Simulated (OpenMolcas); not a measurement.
**NO2 (nitrogen dioxide): a chain of runs**

Aim: a single-point energy (ROHF/STO-3G), then a single-point energy (FCI/STO-3G) of NO2 (nitrogen dioxide). 

The results are computed with OpenMolcas 26.06.

3 further runs of the same task are left out: 1 for a known fault of the program, 1 that didn't finish, 1 set aside as unsound or not needed.

## (1) The structure to begin with

The species is NO2 (3 atoms), meant as a doublet with charge 0. As SMILES, `[O]N=O`. The N2–O3 distance was set to 1.774 Å, away from the relaxed value.

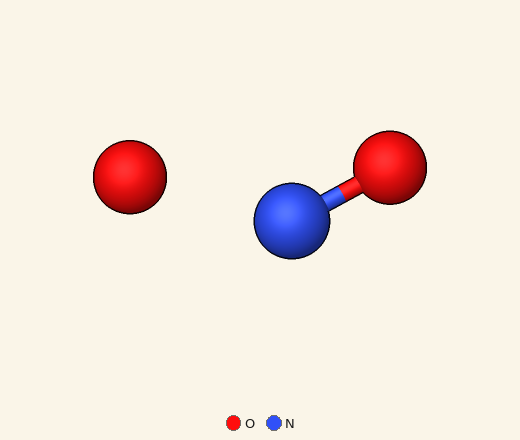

Viewed from a chosen angle; oxygen red, nitrogen blue.

## (2) The energy at ROHF/STO-3G (run 1)

The input, step1.input:

```
>>> EXPORT MOLCAS_PRINT=2

&GATEWAY
  BasLib=$CurrDir
  Coord
  3
  bohr
  O      0.09292350    -3.08482105    -0.27394604
  N     -0.80513104    -1.05699374    -0.55080981
  O      0.10523885     2.06225812     0.27452051
  Basis=STO-3G
  Group=NoSym

&SEWARD

&SCF
  UHF
  Spin=2
  PrOrbitals=1 1

&RASSCF
  FileOrb=$Project.UnaOrb
  Spin=2
  Nactel=1 0 0
  Inactive=11
  Ras2=1
  OutOrbitals=Canonical
  OrbListing=Nothing
```

The basis set STO-3G is read from a file made from the Basis Set Exchange's data (not shown).

The run is started by

```
$ export MOLCAS_MEM=1860
$ pymolcas step1.input > step1.log
```

The program printed:

```text
--- Start Module: gateway ---
[...]
--- Stop Module: gateway /rc=_RC_ALL_IS_WELL_ ---
[...]
      Basis functions           15
[...]
--- Start Module: scf ---
[...]
       Convergence after  33 Iterations
[...]
::    Total SCF energy                               -201.2740226456
[...]
      Total spin, S                                     0.9367487532
[...]
--- Stop Module: scf /rc=_RC_ALL_IS_WELL_ ---
--- Start Module: rasscf ---
[...]
      Number of active orbitals                  1
[...]
      Spin quantum number                      0.5
[...]
      Active orbitals                            1
[...]
      Number of CSFs                             1
[...]
      Number of root(s) required                 1
[...]
      Convergence after 17 iterations
[...]
      printout of CI-coefficients larger than  0.05 for root  1
      energy=    -201.225727
      conf/sym  1     Coeff  Weight
             1  u   1.00000 1.00000
      Natural orbitals and occupation numbers for root  1
      sym 1:   1.000000
      ************************************************************************************************************************
      *                                                    Final results                                                     *
[...]
::    RASSCF root number  1 Total energy:   -201.22572677
[...]
      Total electronic charge=   23.000000
      Total            charge=   -0.000000
[...]
      Dipole Moment (debye):
      Origin of the operator (angstrom)=   -0.0932   -0.3585   -0.0886
                   X=  4.2025E-01               Y= -2.3978E-01               Z=  2.0420E-01           Total=  5.2517E-01
      Quadrupole Moment (debye*angstrom):
[...]
--- Stop Module: rasscf /rc=_RC_ALL_IS_WELL_ ---
[...]
```

Run time: 2.6 s. Hardware: 1 thread of Arm Neoverse V2, shared host; peak memory 0.37 GiB.

## (3) A single-point energy at FCI/STO-3G (run 2)

The input, step2.inp:

```
* NO2 full CI

&GATEWAY
  BasLib=$CurrDir
  Coord
  3
  bohr
  O      0.09292350    -3.08482105    -0.27394604
  N     -0.80513104    -1.05699374    -0.55080981
  O      0.10523885     2.06225812     0.27452051
  Basis=STO-3G
  Group=NoSym

&SEWARD

&RASSCF
  FileOrb=$CurrDir/step1.RasOrb
  Spin=2
  Nactel=17 0 0
  Inactive=3
  Ras2=12
  CIRoot=3 3 1
  OrbListing=Nothing
  CIOnly
```

The basis set STO-3G is read from a file made from the Basis Set Exchange's data (not shown).

The run is started by

```
$ export MOLCAS_MEM=1860
$ pymolcas step2.inp > step2.log
```

The program printed:

```text
--- Start Module: gateway ---
[...]
--- Stop Module: gateway /rc=_RC_ALL_IS_WELL_ ---
--- Start Module: seward ---
[...]
      Basis functions           15
--- Stop Module: seward /rc=_RC_ALL_IS_WELL_ ---
--- Start Module: rasscf ---
[...]
      Number of active orbitals                 12
[...]
      Spin quantum number                      0.5
[...]
      Active orbitals                           12
[...]
      Number of CSFs                         56628
[...]
      Number of root(s) required                 3
[...]
      printout of CI-coefficients larger than  0.05 for root  1
      energy=    -201.476097
      conf/sym  111111111111     Coeff  Weight
             1  22222222u000   0.78898 0.62249
             2  2222222u2000   0.09885 0.00977
            11  222222u2ud00   0.20440 0.04178
            12  222222uu2d00   0.16594 0.02754
            22  2222222ud0u0  -0.21600 0.04665
            30  222222ududu0  -0.10246 0.01050
[...]
      Natural orbitals and occupation numbers for root  1
      sym 1:   1.997487   1.998948   1.988375   1.960724   1.967671   1.918456   1.874033   1.695220   1.027537   0.215331
               0.324758   0.031460
      Natural orbitals and occupation numbers for root  2
      sym 1:   1.997594   1.999068   1.989834   1.971899   1.970583   1.898703   0.997552   1.671101   1.998367   0.116051
               0.357581   0.031666
      Natural orbitals and occupation numbers for root  3
      sym 1:   1.997424   1.998118   1.985912   1.915348   1.959624   1.953407   1.377843   1.042846   1.874344   0.669140
               0.194395   0.031599
[...]
::    RASSCF root number  1 Total energy:   -201.47609658
::    RASSCF root number  2 Total energy:   -201.46048104
::    RASSCF root number  3 Total energy:   -201.44224959
[...]
      Total electronic charge=   23.000000
      Total            charge=   -0.000000
[...]
      Dipole Moment (debye):
      Origin of the operator (angstrom)=   -0.0932   -0.3585   -0.0886
                   X=  2.8285E-01               Y= -3.8752E-01               Z=  1.1364E-01           Total=  4.9304E-01
      Quadrupole Moment (debye*angstrom):
[...]
--- Stop Module: rasscf /rc=_RC_ALL_IS_WELL_ ---
[...]
```

It took 32 s on 1 thread of Arm Neoverse V2, shared host; peak memory 0.37 GiB.

The roots found:

| excited state | energy (eV) |
| --- | --- |
| 1 | 0.425 |
| 2 | 0.921 |

## (4) Summary of results

| quantity | value |
| --- | --- |
| run 1, ROHF/STO-3G: total energy | -201.22573 Eh |
| run 1, ROHF/STO-3G: dipole moment | 0.53 D |
| run 2, FCI/STO-3G: total energy | -201.47610 Eh |
| run 2, FCI/STO-3G: lowest excitation energy within this active space | 0.42 eV |

In words: Excitation energies in a minimal basis are rough.
